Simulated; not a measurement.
# Vibrational modes of SnSe₂

SnSe₂ in the cubic space group Fm3̄m. The arrows show how the atoms move in two of the vibrations at the zone centre; half a period later all arrows turn round. Modes computed with PBEsol by linear response, at the computed lattice constants.

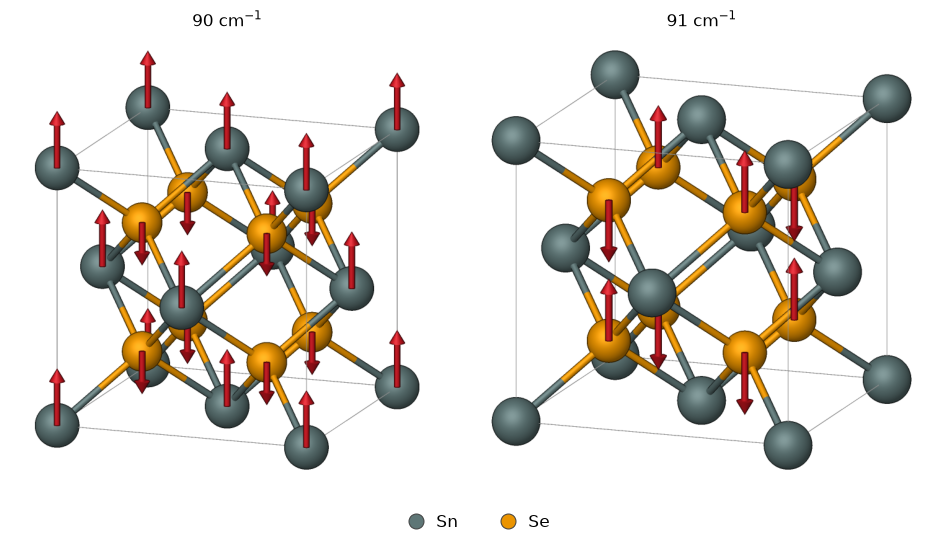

The mode at 90 cm⁻¹ is threefold, so the motion can also point elsewhere; in it Sn has 57 % of the kinetic energy. The mode at 91 cm⁻¹ is threefold, so the motion can also point elsewhere; in it the Sn atom stays at rest and the Se atoms move.

Away from the zone centre this structure has imaginary frequencies with PBEsol, so it isn't stable at this level.

This is a hypothetical crystal: its structure was drawn up for calculations, not measured.

Run time: 24 s on 4 threads of Arm Neoverse V2, shared host (DFPT phonons, PBEsol, SnSe2, 3 atoms, k-mesh 12×12×12, cutoff 420 eV).
